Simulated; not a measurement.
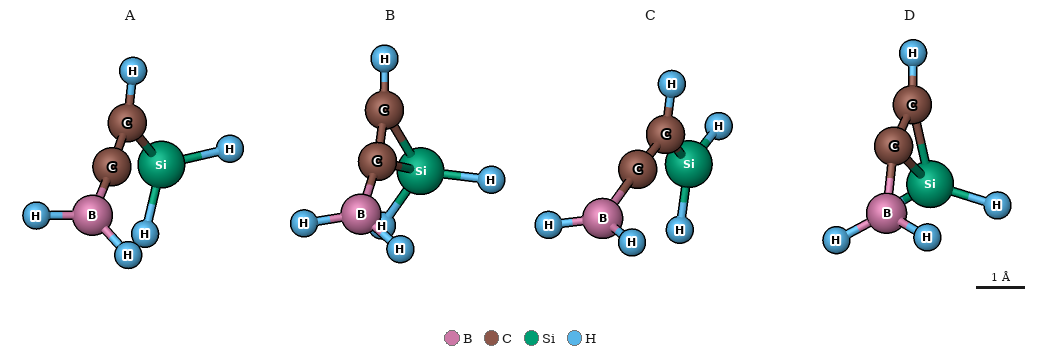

4 geometries from one relaxation of C$_{2}$H$_{5}$BSi, in shuffled order. A ball-and-stick model, seen from a free direction.

It is one of the separated reactants of a reaction.

Theory: RKS PBE-D4/def2-SVP. (force threshold 0.03 eV/Å; at most 250 steps)

**Order the frames from highest to lowest energy.**

C, A, B, D. They are steps 0, 7, 12, 22, at +402.7 kJ/mol, +128.2 kJ/mol, +62.5 kJ/mol relative to the last. An H atom moves most after the best rigid fit: 2.41 Å. Largest moves by element: H 2.41 Å, Si 0.92 Å, B 0.81 Å, C 0.69 Å. Some distances before and after: B–Si 3.985 → 2.304 Å, C–Si 2.491 → 1.951 Å, C–Si 1.547 → 1.856 Å, B–C 1.692 → 1.486 Å. Bond angles that change, for instance: C–C–Si 120.8° → 73.5°, Si–C–H 120.7° → 149.0°, B–C–C 176.1° → 148.9°. The energy falls by 402.7 kJ/mol in 22 geometry steps. Largest force component: 7.4 eV/Å at the start, 0.026 eV/Å at the end.

The run behind this (9 atoms in its input) took 64 s on 2 threads of Intel Xeon at 2.5 GHz. Launch command: `dft run in.yaml --threads 2 --pin off --events-out ev --progress --plain --max-ram 4352MiB`. The host was shared, and the program was a development build.
